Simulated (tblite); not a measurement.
# Run report: Si4H8S4, geometry relaxation

Si4H8S4, computed with GFN2-xTB geometry optimisation, gas phase (tblite 0.8.0).

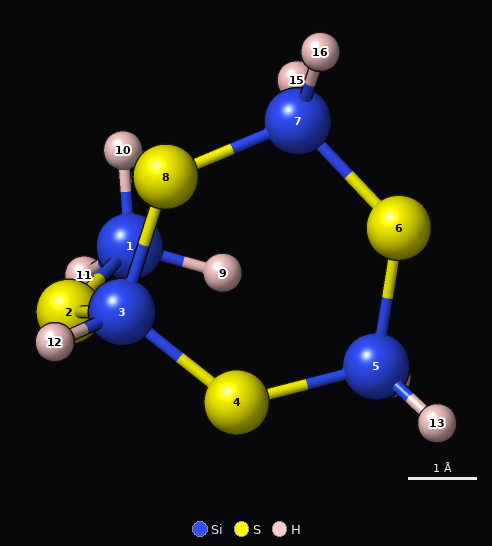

*The input geometry (ball-and-stick view, seen at a tilt; atoms are numbered from 1 in the order of the input).*

Summary

```tsv
quantity	value
outcome	converged
total energy	−658.6570 eV
hardware	1 CPU thread, shared host
wall time	22 s
peak memory	0.18 GiB
```

The input
```
{"job": {"kind": "relax", "xc": "GFN2-xTB", "basis": "xTB"}, "charge": 0, "multiplicity": 1}
Si    -0.989616    -0.677709     1.532234
S     -2.181780    -1.993421     0.299035
Si    -1.770529    -2.511362    -1.750534
S     -2.252664    -0.820736    -2.996086
Si    -0.911572     0.830548    -3.470994
S      1.100658     0.074580    -3.569658
Si     1.882916    -1.539988    -2.351812
S      0.327147    -2.989497    -1.974082
H     -0.756657     0.536350     0.820170
H      0.253395    -1.293394     1.863487
H     -1.706379    -0.375292     2.740349
H     -2.563412    -3.619838    -2.131843
H     -1.257547     1.396299    -4.730576
H     -1.020891     1.835058    -2.473976
H      2.370615    -1.022715    -1.092950
H      2.986446    -2.171234    -3.046455
```

The first line tells a small driver script what to run in tblite; the rest is the geometry in Å.

Launch command:
```bash
OMP_NUM_THREADS=1 python <driver script> task.json out
```

What the program printed
```
step      E/eV     max force
  0    -657.84091    1.867
  1    -657.95935    0.969
  2    -658.08189    0.883
  3    -658.14494    1.027
  4    -658.20707    0.935
  5    -658.25710    0.564
  6    -658.29239    0.457
  7    -658.31767    0.551
  8    -658.35029    0.473
  9    -658.36642    0.242
 10    -658.37303    0.159
 11    -658.37720    0.231
 12    -658.38151    0.255
 13    -658.38584    0.190
 14    -658.38959    0.144
 15    -658.39304    0.158
 16    -658.39631    0.176
 17    -658.39902    0.166
 18    -658.40130    0.119
 19    -658.40390    0.147
 20    -658.40768    0.173
 21    -658.41294    0.185
 22    -658.41834    0.185
 23    -658.42215    0.160
 24    -658.42459    0.147
 25    -658.42760    0.146
 26    -658.43346    0.241
 27    -658.44417    0.315
 28    -658.46006    0.341
 29    -658.47219    0.296
 30    -658.48192    0.207
 31    -658.48770    0.194
 32    -658.49106    0.166
 33    -658.49432    0.163
 34    -658.49761    0.168
 35    -658.50112    0.135
 36    -658.50426    0.115
 37    -658.50627    0.085
 38    -658.50713    0.055
 39    -658.50754    0.051
 40    -658.50798    0.066
 41    -658.50872    0.074
 42    -658.50963    0.075
 43    -658.51062    0.084
 44    -658.51137    0.059
 45    -658.51180    0.048
 46    -658.51202    0.038
 47    -658.51217    0.030
 48    -658.51234    0.032
 49    -658.51259    0.042
 50    -658.51293    0.053
 51    -658.51330    0.045
 52    -658.51358    0.039
 53    -658.51376    0.029
 54    -658.51388    0.025
 55    -658.51403    0.033
 56    -658.51424    0.049
 57    -658.51457    0.064
 58    -658.51503    0.065
 59    -658.51549    0.051
 60    -658.51581    0.050
 61    -658.51603    0.036
 62    -658.51627    0.041
 63    -658.51662    0.050
 64    -658.51706    0.060
 65    -658.51745    0.054
 66    -658.51767    0.031
 67    -658.51778    0.019
 68    -658.51785    0.018
 69    -658.51792    0.024
 70    -658.51801    0.027
 71    -658.51814    0.032
 72    -658.51831    0.028
 73    -658.51845    0.025
 74    -658.51853    0.021
 75    -658.51859    0.019
 76    -658.51865    0.024
 77    -658.51877    0.036
 78    -658.51898    0.054
 79    -658.51925    0.059
 80    -658.51947    0.039
 81    -658.51962    0.026
 82    -658.51973    0.028
 83    -658.51988    0.042
 84    -658.52021    0.065
 85    -658.52091    0.080
 86    -658.52200    0.093
 87    -658.52303    0.092
 88    -658.52413    0.081
 89    -658.52450    0.107
 90    -658.52542    0.093
 91    -658.52598    0.072
 92    -658.52681    0.062
 93    -658.52738    0.062
 94    -658.52792    0.062
 95    -658.52852    0.055
 96    -658.52944    0.053
 97    -658.53039    0.074
 98    -658.53056    0.097
 99    -658.53137    0.082
100    -658.53194    0.055
101    -658.53239    0.048
102    -658.53323    0.060
103    -658.53380    0.079
104    -658.53513    0.112
105    -658.53732    0.143
106    -658.53955    0.210
107    -658.53853    0.222
108    -658.54343    0.201
109    -658.54498    0.118
110    -658.54675    0.109
111    -658.55026    0.199
112    -658.55212    0.111
113    -658.55436    0.110
114    -658.55886    0.200
115    -658.56072    0.098
116    -658.56217    0.091
117    -658.56451    0.118
118    -658.56616    0.100
119    -658.56760    0.083
120    -658.56987    0.092
121    -658.57159    0.087
122    -658.57345    0.080
123    -658.57506    0.084
124    -658.57592    0.102
125    -658.57632    0.127
126    -658.57792    0.054
127    -658.57856    0.053
128    -658.58041    0.095
129    -658.58146    0.121
130    -658.58319    0.082
131    -658.58470    0.090
132    -658.58561    0.070
133    -658.58692    0.092
134    -658.58878    0.123
135    -658.59144    0.140
136    -658.59450    0.174
137    -658.59769    0.155
138    -658.60034    0.102
139    -658.60299    0.096
140    -658.60504    0.091
141    -658.60705    0.108
142    -658.60882    0.101
143    -658.61066    0.098
144    -658.61198    0.082
145    -658.61281    0.077
146    -658.61356    0.077
147    -658.61467    0.086
148    -658.61605    0.091
149    -658.61739    0.101
150    -658.61841    0.083
151    -658.61919    0.064
152    -658.61987    0.075
153    -658.62037    0.067
154    -658.62073    0.049
155    -658.62101    0.048
156    -658.62133    0.047
157    -658.62165    0.046
158    -658.62196    0.039
159    -658.62225    0.038
160    -658.62257    0.046
161    -658.62290    0.048
162    -658.62321    0.042
163    -658.62344    0.035
164    -658.62364    0.033
165    -658.62389    0.043
166    -658.62425    0.057
167    -658.62466    0.055
168    -658.62501    0.042
169    -658.62528    0.044
170    -658.62558    0.059
171    -658.62600    0.064
172    -658.62664    0.087
173    -658.62737    0.078
174    -658.62798    0.051
175    -658.62848    0.072
176    -658.62913    0.088
177    -658.63013    0.083
178    -658.63136    0.068
179    -658.63245    0.070
180    -658.63329    0.062
181    -658.63389    0.098
182    -658.63469    0.074
183    -658.63558    0.064
184    -658.63636    0.063
185    -658.63712    0.072
186    -658.63817    0.110
187    -658.63968    0.135
188    -658.64120    0.107
189    -658.64130    0.118
190    -658.64295    0.081
191    -658.64336    0.042
192    -658.64364    0.031
193    -658.64377    0.026
194    -658.64388    0.023
195    -658.64398    0.026
196    -658.64407    0.026
197    -658.64418    0.027
198    -658.64428    0.027
199    -658.64437    0.025
200    -658.64444    0.032
201    -658.64444    0.032
202    -658.64780    0.081
203    -658.64930    0.174
204    -658.65162    0.069
205    -658.65356    0.039
206    -658.65477    0.087
207    -658.65560    0.044
208    -658.65621    0.046
209    -658.65648    0.058
210    -658.65672    0.020
211    -658.65682    0.031
212    -658.65686    0.025
213    -658.65688    0.023
214    -658.65696    0.014
215    -658.65698    0.012
216    -658.65699    0.003
```

Trajectory as extended XYZ (Å, eV, eV/Å), 13 of the 25 frames kept, from step=0 to step=216
```
16
Properties=species:S:1:pos:R:3:forces:R:3 step=0 energy=-657.84091
Si   -0.9896   -0.6777    1.5322   -0.0740  -0.0540  -0.2340
S    -2.1818   -1.9934    0.2990   -0.4840  -0.3210   0.2680
Si   -1.7705   -2.5114   -1.7505    1.1160   1.4460   0.3890
S    -2.2527   -0.8207   -2.9961   -0.5240   0.2930  -0.4210
Si   -0.9116    0.8305   -3.4710    0.2280  -1.2420   0.4810
S     1.1007    0.0746   -3.5697    0.4890   0.2440  -0.2800
Si    1.8829   -1.5400   -2.3518   -0.6520   0.1740   0.0400
S     0.3271   -2.9895   -1.9741    0.3790  -0.6040   0.0050
H    -0.7567    0.5364    0.8202    0.0890   0.5760  -0.4970
H     0.2534   -1.2934    1.8635    0.5890  -0.4470   0.0380
H    -1.7064   -0.3753    2.7403   -0.4340  -0.1390   0.1840
H    -2.5634   -3.6198   -2.1318   -0.2460  -0.3560  -0.1180
H    -1.2575    1.3963   -4.7306   -0.1020  -0.1090  -0.6060
H    -1.0209    1.8351   -2.4740    0.0020   0.4230   0.7420
H     2.3706   -1.0227   -1.0930   -0.1230   0.1730   0.2300
H     2.9864   -2.1712   -3.0465   -0.2530  -0.0570  -0.2230
16
Properties=species:S:1:pos:R:3:forces:R:3 step=18 energy=-658.40130
Si   -0.9538   -0.6673    1.4696   -0.0200  -0.0330  -0.0620
S    -2.2450   -1.9977    0.3633   -0.0400  -0.0490  -0.0740
Si   -1.6560   -2.3412   -1.6681    0.0090   0.0020  -0.0380
S    -2.3007   -0.7948   -3.0301    0.0040  -0.0650   0.0360
Si   -0.8585    0.7544   -3.3918    0.0060  -0.0980   0.0340
S     1.1881    0.1361   -3.6162    0.0430  -0.0280  -0.0130
Si    1.7991   -1.4763   -2.3274   -0.0800   0.0180  -0.0080
S     0.3696   -3.0348   -1.9488   -0.0670   0.0150   0.0280
H    -0.7330    0.5351    0.6781    0.0120   0.0560  -0.0570
H     0.3007   -1.3546    1.7345    0.0500  -0.0280  -0.0170
H    -1.7763   -0.4532    2.6446    0.0430   0.0400   0.0310
H    -2.4507   -3.4743   -2.0789    0.0140   0.0170   0.0190
H    -1.2089    1.2032   -4.7221    0.0020   0.0610   0.0630
H    -0.9325    1.6949   -2.2856    0.0250   0.0170   0.0030
H     2.1654   -0.9142   -1.0340    0.0050   0.0140  -0.0470
H     2.8027   -2.1578   -3.1207   -0.0060   0.0600   0.1020
16
Properties=species:S:1:pos:R:3:forces:R:3 step=36 energy=-658.50426
Si   -0.8816   -0.6832    1.2203   -0.0470  -0.0510  -0.0320
S    -2.3625   -1.9757    0.3228    0.0110   0.0620   0.0960
Si   -1.7170   -2.3876   -1.6710   -0.0350   0.0550  -0.0900
S    -2.3057   -0.8530   -3.0693    0.0210   0.0460   0.0240
Si   -0.8270    0.6994   -3.2599    0.0020  -0.0780  -0.0490
S     1.1258   -0.0470   -3.7693   -0.0410  -0.0290   0.0580
Si    1.7046   -1.3994   -2.1985    0.0490   0.0570  -0.0660
S     0.3392   -3.0124   -1.8184    0.0420  -0.0660   0.0310
H    -0.7218    0.4645    0.3345    0.0420   0.0600  -0.0120
H     0.3527   -1.4475    1.3247    0.0500   0.0010   0.0100
H    -1.4787   -0.3317    2.4923   -0.0170  -0.0150   0.0180
H    -2.4806   -3.5414   -2.0690   -0.0030  -0.0360  -0.0500
H    -1.2603    1.4188   -4.4363    0.0250  -0.0090   0.0410
H    -0.7196    1.4596   -2.0235   -0.0200  -0.0180   0.0010
H     1.8789   -0.6274   -0.9729   -0.0240  -0.0350  -0.0370
H     2.8640   -2.0783   -2.7402   -0.0570   0.0540   0.0560
16
Properties=species:S:1:pos:R:3:forces:R:3 step=54 energy=-658.51388
Si   -0.8526   -0.6765    1.1995   -0.0030  -0.0030   0.0150
S    -2.3540   -1.9415    0.2993    0.0080   0.0230   0.0050
Si   -1.7258   -2.3877   -1.6978   -0.0060   0.0040  -0.0190
S    -2.3354   -0.8494   -3.0835    0.0030  -0.0170   0.0090
Si   -0.8362    0.6759   -3.2518    0.0080  -0.0050  -0.0180
S     1.0896   -0.1065   -3.7901    0.0160   0.0170  -0.0070
Si    1.6790   -1.3942   -2.1789   -0.0050  -0.0020  -0.0090
S     0.3340   -3.0254   -1.8010    0.0040  -0.0080  -0.0030
H    -0.6630    0.4993    0.3532   -0.0050   0.0050  -0.0070
H     0.3857   -1.4370    1.3001    0.0110  -0.0200  -0.0010
H    -1.4559   -0.3519    2.4761   -0.0080  -0.0060   0.0180
H    -2.4710   -3.5481   -2.1187   -0.0060   0.0070   0.0140
H    -1.2441    1.4378   -4.4071   -0.0090   0.0090  -0.0010
H    -0.7151    1.4038   -1.9973   -0.0030  -0.0090  -0.0070
H     1.8038   -0.5961   -0.9672   -0.0130   0.0030   0.0000
H     2.8711   -2.0449   -2.6685    0.0080   0.0000   0.0110
16
Properties=species:S:1:pos:R:3:forces:R:3 step=72 energy=-658.51831
Si   -0.8183   -0.6760    1.2322   -0.0140  -0.0100  -0.0050
S    -2.3440   -1.8640    0.2685   -0.0050   0.0170   0.0100
Si   -1.7294   -2.3749   -1.7173    0.0080  -0.0090  -0.0160
S    -2.3231   -0.8865   -3.1597    0.0060   0.0110   0.0000
Si   -0.8302    0.6517   -3.2897   -0.0220  -0.0170  -0.0010
S     1.1030   -0.1125   -3.8266    0.0160  -0.0100   0.0130
Si    1.6509   -1.3794   -2.1810   -0.0120   0.0120  -0.0140
S     0.3241   -3.0326   -1.8463   -0.0130  -0.0130   0.0110
H    -0.6062    0.5320    0.4385    0.0000   0.0090   0.0010
H     0.4026   -1.4667    1.3061    0.0110  -0.0190  -0.0050
H    -1.4306   -0.4072    2.5182    0.0030   0.0020   0.0070
H    -2.4956   -3.5393   -2.0851    0.0020  -0.0010   0.0030
H    -1.2460    1.4475   -4.4182    0.0020   0.0050  -0.0120
H    -0.7175    1.3373   -2.0110   -0.0040   0.0060   0.0030
H     1.6853   -0.5661   -0.9743    0.0110   0.0200   0.0160
H     2.8852   -2.0055   -2.5881    0.0100  -0.0030  -0.0120
16
Properties=species:S:1:pos:R:3:forces:R:3 step=90 energy=-658.52542
Si   -0.7725   -0.7187    1.2637   -0.0260  -0.0330   0.0100
S    -2.4177   -1.6146    0.1813    0.0230   0.0450   0.0020
Si   -1.7404   -2.3221   -1.7255   -0.0860   0.0260   0.0230
S    -2.3088   -0.9727   -3.3074    0.0450   0.0010  -0.0070
Si   -0.8657    0.6165   -3.3712   -0.0210  -0.0200  -0.0130
S     1.1158   -0.0878   -3.8137   -0.0090  -0.0240   0.0320
Si    1.6375   -1.3278   -2.1400    0.0560   0.0190  -0.0130
S     0.3142   -2.9726   -1.7498    0.0240  -0.0190  -0.0140
H    -0.4596    0.5607    0.6303    0.0150  -0.0200  -0.0090
H     0.3420   -1.6524    1.2087    0.0430   0.0100  -0.0160
H    -1.3194   -0.5633    2.5971   -0.0370   0.0090   0.0000
H    -2.4849   -3.5222   -2.0094   -0.0110  -0.0270  -0.0080
H    -1.2346    1.3998   -4.5241   -0.0180   0.0060  -0.0070
H    -0.8419    1.2988   -2.0871    0.0020   0.0160   0.0280
H     1.6800   -0.4904   -0.9479    0.0040   0.0010  -0.0160
H     2.8662   -1.9736   -2.5386   -0.0040   0.0100   0.0080
16
Properties=species:S:1:pos:R:3:forces:R:3 step=108 energy=-658.54343
Si   -0.6931   -0.8198    1.3804   -0.0490  -0.0070   0.0020
S    -2.3021   -0.9468   -0.0768    0.1480  -0.1080  -0.0830
Si   -1.7400   -2.1994   -1.7372   -0.1130   0.0610   0.1050
S    -2.2385   -1.1781   -3.5602   -0.0370  -0.0500  -0.0050
Si   -0.9554    0.5381   -3.5324    0.0220   0.0600  -0.0650
S     1.1123   -0.0217   -3.7852   -0.0460   0.0550  -0.0080
Si    1.6211   -1.2478   -2.1064    0.1060  -0.0380   0.0680
S     0.2990   -2.8894   -1.6844   -0.0050  -0.0560  -0.0120
H    -0.0821    0.4858    1.1477   -0.0350   0.0010   0.0390
H     0.2727   -1.8843    1.1603   -0.0550  -0.0430  -0.0310
H    -1.4022   -0.9448    2.6432    0.0270   0.0470  -0.0290
H    -2.5238   -3.4126   -1.7812    0.0520   0.0470   0.0490
H    -1.2764    1.2545   -4.7428    0.0040  -0.0020  -0.0120
H    -1.1324    1.2549   -2.2811    0.0450  -0.0020   0.0230
H     1.6986   -0.4206   -0.9100   -0.0630   0.0350   0.0000
H     2.8525   -1.9102   -2.4676    0.0000   0.0010  -0.0440
16
Properties=species:S:1:pos:R:3:forces:R:3 step=126 energy=-658.57792
Si   -0.7266   -0.9249    1.5150    0.0120   0.0000  -0.0510
S    -1.8652   -0.4648   -0.2679   -0.0090  -0.0230   0.0050
Si   -1.6401   -2.0648   -1.6801   -0.0280   0.0090   0.0070
S    -2.1993   -1.2918   -3.5962   -0.0060   0.0260   0.0320
Si   -1.0292    0.5178   -3.6864    0.0200  -0.0020  -0.0140
S     1.0937    0.1386   -3.7001   -0.0260  -0.0310  -0.0200
Si    1.6502   -1.2345   -2.1407    0.0280   0.0360  -0.0290
S     0.3421   -2.8993   -1.7449    0.0130   0.0150   0.0020
H     0.0829    0.2737    1.6895   -0.0050  -0.0380   0.0350
H     0.0568   -2.1113    1.2133    0.0160  -0.0120   0.0350
H    -1.7180   -1.1265    2.5584    0.0090  -0.0080   0.0100
H    -2.4885   -3.1959   -1.4003   -0.0170   0.0050  -0.0050
H    -1.3042    1.0455   -5.0009    0.0060  -0.0110  -0.0330
H    -1.3482    1.3532   -2.5459   -0.0060   0.0240  -0.0150
H     1.7574   -0.4986   -0.8882   -0.0080   0.0180  -0.0040
H     2.8463   -1.8587   -2.6584    0.0030  -0.0070   0.0450
16
Properties=species:S:1:pos:R:3:forces:R:3 step=144 energy=-658.61198
Si   -0.7038   -1.0657    1.5846   -0.0080  -0.0150   0.0010
S    -1.5778   -0.3118   -0.2439   -0.0310   0.0230   0.0240
Si   -1.6156   -1.9600   -1.6130    0.0460   0.0090  -0.0460
S    -2.3021   -1.2212   -3.5001    0.0160  -0.0100   0.0080
Si   -1.0349    0.4938   -3.8394    0.0510  -0.0040   0.0130
S     1.0741    0.0248   -3.8639   -0.0230  -0.0270   0.0060
Si    1.6191   -1.1536   -2.1466   -0.0200   0.0780  -0.0160
S     0.3431   -2.8468   -1.7705   -0.0330  -0.0150   0.0030
H     0.1737    0.0216    1.9852   -0.0100   0.0080   0.0270
H     0.0159   -2.2903    1.2778    0.0110  -0.0060  -0.0280
H    -1.8319   -1.2949    2.4709   -0.0150   0.0000   0.0470
H    -2.4998   -3.0328   -1.2330    0.0070  -0.0010   0.0030
H    -1.3106    0.8711   -5.2064   -0.0040  -0.0300  -0.0060
H    -1.3178    1.4753   -2.8091    0.0430  -0.0080   0.0090
H     1.5807   -0.3062   -0.9630    0.0010  -0.0070  -0.0120
H     2.8978   -1.7456   -2.4634   -0.0310   0.0040  -0.0310
16
Properties=species:S:1:pos:R:3:forces:R:3 step=162 energy=-658.62321
Si   -0.7112   -1.1178    1.6295   -0.0210   0.0110   0.0140
S    -1.6478   -0.3276   -0.1574    0.0030  -0.0010   0.0060
Si   -1.6258   -1.9284   -1.5848    0.0060   0.0200  -0.0040
S    -2.3188   -1.1746   -3.4651    0.0200   0.0000   0.0060
Si   -0.9949    0.4722   -3.8969    0.0270   0.0160  -0.0020
S     1.0941   -0.0635   -3.9784   -0.0350  -0.0180  -0.0140
Si    1.5922   -1.0948   -2.1639    0.0220   0.0160   0.0030
S     0.3407   -2.7948   -1.7407   -0.0220  -0.0170  -0.0040
H     0.1622   -0.0329    2.0482   -0.0110   0.0100   0.0040
H     0.0193   -2.3131    1.2460    0.0100  -0.0200  -0.0010
H    -1.7935   -1.3910    2.5624   -0.0030   0.0010  -0.0190
H    -2.5031   -3.0211   -1.2451    0.0140  -0.0110   0.0010
H    -1.3050    0.8095   -5.2670   -0.0140  -0.0020   0.0110
H    -1.1723    1.4922   -2.8797   -0.0010  -0.0070   0.0090
H     1.4819   -0.1839   -1.0345    0.0080   0.0100  -0.0080
H     2.8920   -1.6728   -2.4064   -0.0040  -0.0090  -0.0030
16
Properties=species:S:1:pos:R:3:forces:R:3 step=180 energy=-658.63329
Si   -0.8191   -1.1418    1.7113    0.0490   0.0250  -0.0130
S    -1.5182   -0.2604   -0.1369    0.0170  -0.0280   0.0150
Si   -1.5534   -1.8863   -1.5326   -0.0460   0.0170  -0.0080
S    -2.3189   -1.1201   -3.3800   -0.0320  -0.0530   0.0000
Si   -0.9731    0.4768   -3.9011    0.0590   0.0100  -0.0170
S     1.0638   -0.1911   -4.1569   -0.0400  -0.0040   0.0020
Si    1.6295   -1.1135   -2.3044    0.0350   0.0080   0.0260
S     0.3904   -2.7810   -1.7315    0.0500  -0.0070  -0.0210
H    -0.0286   -0.0606    2.2761   -0.0150   0.0030   0.0300
H    -0.0152   -2.3090    1.3819   -0.0300   0.0120  -0.0150
H    -2.0149   -1.4659    2.4716   -0.0110  -0.0230   0.0090
H    -2.4036   -2.9884   -1.1544   -0.0300   0.0310  -0.0050
H    -1.3929    0.8422   -5.2337    0.0060   0.0040   0.0030
H    -1.0004    1.4975   -2.8692   -0.0110  -0.0160   0.0050
H     1.5387   -0.1397   -1.2283    0.0270   0.0270  -0.0050
H     2.9260   -1.7012   -2.5455   -0.0300  -0.0040  -0.0080
16
Properties=species:S:1:pos:R:3:forces:R:3 step=198 energy=-658.64428
Si   -0.9512   -1.1715    1.8008    0.0070   0.0170  -0.0030
S    -1.3158   -0.1744   -0.0807   -0.0010   0.0050   0.0010
Si   -1.4694   -1.8078   -1.4621    0.0100  -0.0120  -0.0010
S    -2.3146   -1.1014   -3.2951   -0.0090   0.0070  -0.0070
Si   -0.9645    0.4638   -3.9100   -0.0060   0.0140  -0.0040
S     1.0147   -0.2792   -4.3082    0.0060  -0.0020   0.0050
Si    1.7045   -1.1271   -2.4573   -0.0050  -0.0020  -0.0010
S     0.4633   -2.7254   -1.7150   -0.0040   0.0010  -0.0010
H    -0.3011   -0.1267    2.5730   -0.0120  -0.0050   0.0020
H    -0.0957   -2.3162    1.5307    0.0040   0.0050  -0.0020
H    -2.2576   -1.5589    2.3133    0.0070  -0.0140  -0.0040
H    -2.3322   -2.8762   -1.0198    0.0060   0.0140  -0.0040
H    -1.4592    0.8631   -5.2073   -0.0020  -0.0130   0.0240
H    -0.9057    1.4638   -2.8587    0.0040  -0.0070  -0.0150
H     1.7503   -0.0801   -1.4496    0.0000  -0.0080   0.0060
H     2.9444   -1.7883   -2.7878   -0.0050   0.0010   0.0030
16
Properties=species:S:1:pos:R:3:forces:R:3 step=216 energy=-658.65699
Si   -0.6955   -1.0292    1.7540    0.0000   0.0010  -0.0020
S    -1.2421    0.0089   -0.0592    0.0000  -0.0010   0.0000
Si   -1.6911   -1.6054   -1.3970    0.0000  -0.0010   0.0010
S    -2.4531   -0.8003   -3.2258    0.0000   0.0000   0.0000
Si   -0.8731    0.4972   -3.9113    0.0000  -0.0010  -0.0020
S     0.9544   -0.5676   -4.3126    0.0000  -0.0010   0.0010
Si    1.5234   -1.4990   -2.4623    0.0000  -0.0010   0.0010
S     0.0425   -2.8526   -1.6771    0.0010   0.0020   0.0000
H    -0.4209    0.0809    2.6475    0.0000   0.0010   0.0010
H     0.4751   -1.8408    1.4549    0.0010   0.0000   0.0000
H    -1.8431   -1.8377    2.1383   -0.0010  -0.0010   0.0010
H    -2.7106   -2.4991   -0.9046    0.0020   0.0010  -0.0010
H    -1.3256    0.9265   -5.2134    0.0000   0.0000   0.0010
H    -0.6250    1.5088   -2.9006    0.0010   0.0010   0.0010
H     1.7662   -0.4690   -1.4644    0.0000  -0.0010  -0.0010
H     2.6285   -2.3637   -2.7999   -0.0020   0.0020   0.0010
```

Hardware used: one thread of Arm Neoverse V1. The machine was shared with other jobs.
